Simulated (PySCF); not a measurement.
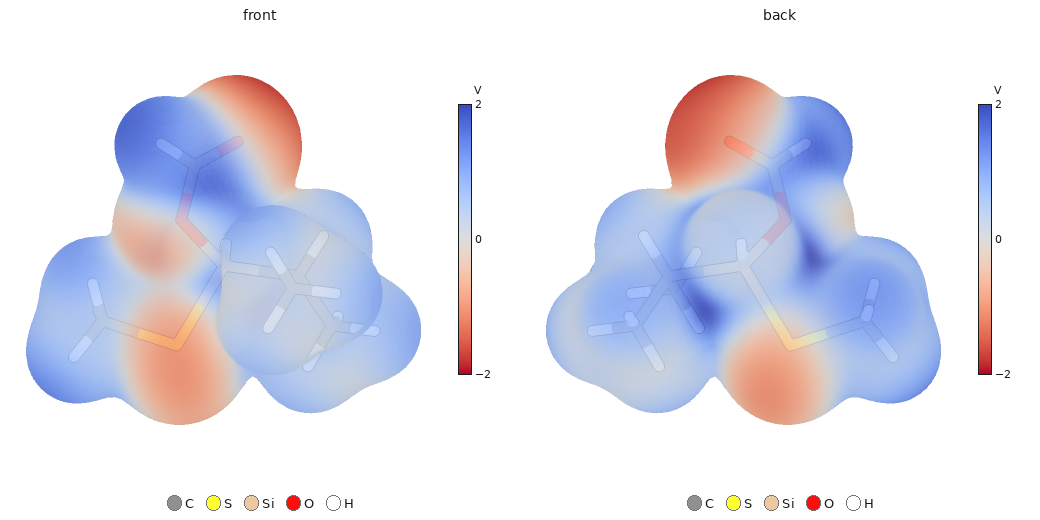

The picture shows: C$_{5}$H$_{12}$O$_{2}$SSi. The electrostatic potential painted on the density surface at 0.004 e/bohr³, seen from the front and from behind; red is negative and blue positive.

Geometry: GFN2-xTB.

Level of theory: PySCF 2.14.0, PBE0/pcSseg-1, SCF density, gas phase, non-relativistic.

```yaml
atoms:
  - { symbol: C, position_ang: [-2.9064, -1.4102, 0.6529] }
  - { symbol: S, position_ang: [-1.1020, -1.6371, 0.7778] }
  - { symbol: Si, position_ang: [-0.3928, -0.1733, -0.6064] }
  - { symbol: O, position_ang: [-1.3487, 1.1536, -0.2234] }
  - { symbol: C, position_ang: [-1.2187, 2.3127, -0.8222] }
  - { symbol: O, position_ang: [-0.4519, 2.5541, -1.7025] }
  - { symbol: C, position_ang: [1.4553, 0.1339, -0.2782] }
  - { symbol: C, position_ang: [1.6849, 0.7558, 1.1021] }
  - { symbol: C, position_ang: [2.2504, -1.1635, -0.4127] }
  - { symbol: H, position_ang: [-3.3465, -1.9714, 1.4696] }
  - { symbol: H, position_ang: [-3.2531, -1.8005, -0.2983] }
  - { symbol: H, position_ang: [-3.1428, -0.3565, 0.7465] }
  - { symbol: H, position_ang: [-0.7208, -0.5368, -1.9818] }
  - { symbol: H, position_ang: [-1.9252, 3.0494, -0.4009] }
  - { symbol: H, position_ang: [1.8227, 0.8381, -1.0309] }
  - { symbol: H, position_ang: [1.3330, 0.0866, 1.8850] }
  - { symbol: H, position_ang: [1.1614, 1.7057, 1.1950] }
  - { symbol: H, position_ang: [2.7464, 0.9390, 1.2595] }
  - { symbol: H, position_ang: [1.9049, -1.8949, 0.3144] }
  - { symbol: H, position_ang: [2.1323, -1.5898, -1.4056] }
  - { symbol: H, position_ang: [3.3086, -0.9779, -0.2404] }
```

Where is the surface potential most negative and most positive?

Answer. The most negative region (about −1.7 V, or −39 kcal/mol for a unit charge) lies over O6, the most positive (about +1.8 V, or +42 kcal/mol for a unit charge) over Si3, C5 and H14. O6 is a likely acceptor of a hydrogen bond.

What dipole moment does the calculation give?

Answer. Its dipole moment is 1.32 D.

The PBE0/pcSseg-1 NMR shielding run behind this (21 atoms in its input) took 1.9 min on one thread of Arm Neoverse V1, with a peak memory of 1 GiB. The host was shared, so the time is rough.
